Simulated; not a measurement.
## Electronic structure of CH8NSi···CH3 in real space

```tsv
atom	x (Å)	y (Å)	z (Å)
Si	-1.2231	-0.4289	-0.0504
C	0.6982	-1.5386	0.8215
H	-2.2764	0.4391	-0.7214
H	-1.5405	-1.7589	-0.6231
H	-1.4905	-0.1319	1.3775
H	0.7425	-0.3750	-0.2260
N	0.2120	0.4728	-0.8317
C	0.4492	1.8382	-0.3687
H	-0.0050	-2.1973	1.3390
H	1.3145	-1.0745	1.6028
H	1.3486	-2.1989	0.2312
H	0.2311	0.3995	-1.8445
H	1.3409	2.2576	-0.8361
H	0.6047	1.8138	0.7118
H	-0.4061	2.4830	-0.5817
```

A transition-state structure; geometry: PBE0-D4/def2-TZVP.

Computed with RKS PBE0-D4/def2-TZVPP.

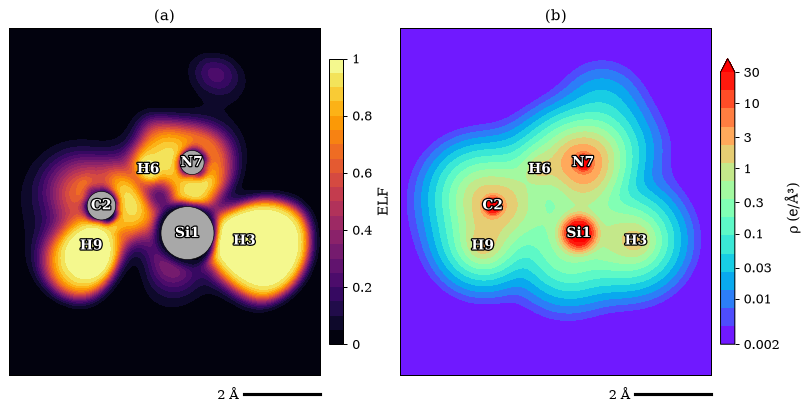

Figure 1. (a) electron localisation function; (b) total electron density on the plane of atoms H3, Si1 and N7. Grey discs cover the atomic cores in the ELF map.

> Interpret the plot.

- The section cuts through Si, C, H and N sites.
- C2···H6 (1.57 Å): the density falls to about 0.62 e/Å³ on the way; the ELF climbs to about 0.90 towards the hydrogen, as it does in any bond to H.
- Si–N (1.87 Å): ρ is about 0.87 e/Å³ halfway; the ELF peaks at about 0.95 between the atoms, as expected for a polar covalent bond.
- C–H (1.09 Å): the density is about 1.9 e/Å³ at the midpoint; the ELF climbs to about 1 towards the hydrogen: a covalent bond by its length.

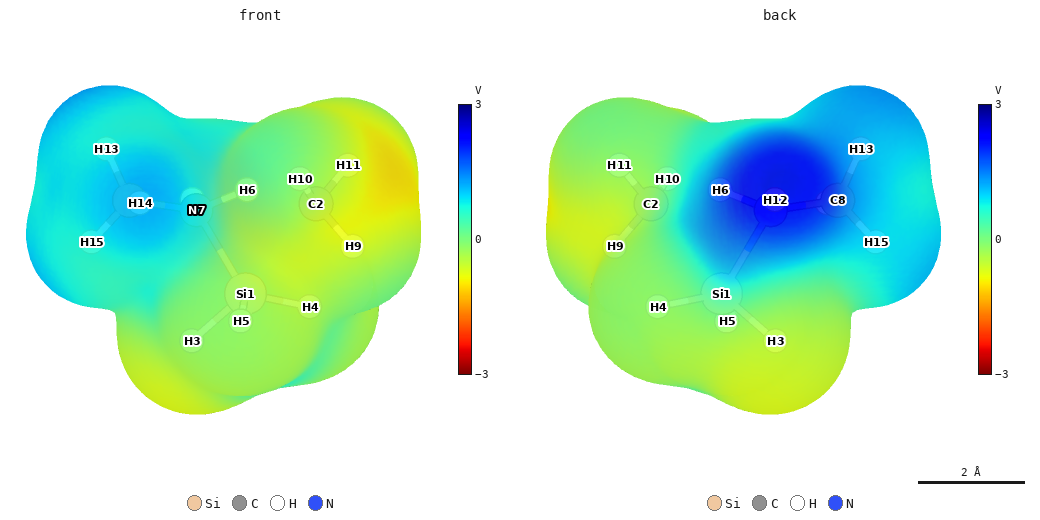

Figure 2. The molecular electrostatic potential painted on the density surface at 0.002 e/bohr³, seen from the front and from behind; the colour scale runs from red (negative) to blue (positive).

> Describe the electrostatic potential map.

The most negative region (about −1.0 V) lies over C2, the most positive (about +2.4 V) over H12.

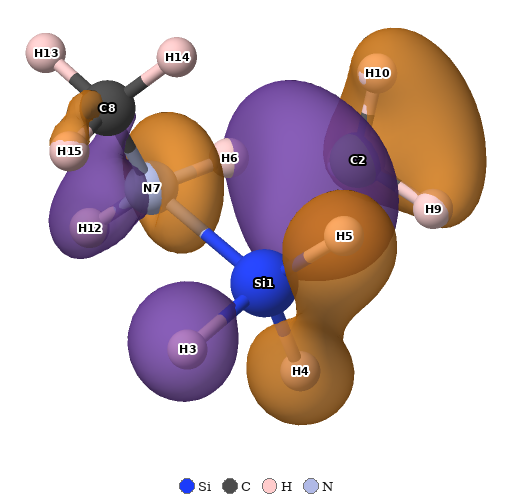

Figure 3. The HOMO at ±0.1 Å⁻³ᐟ² (orange and purple are the two phases), seen at a tilt.

> What is the character of this orbital?

By Hirshfeld shares it lies mainly on C2 (about 40 %), Si1 (about 10 %) and N7 (about 10 %). Its energy is −5.94 eV.

The PBE0-D4/def2-TZVPP run behind this (15 atoms in its input) needed 1.6 s (wall time) on 8 threads of Arm Neoverse V2. Command: `dft run in.yaml --threads 8 --pin off --events-out ev --progress --plain --max-ram 19148MiB`. The host was shared, and the program was a development build.
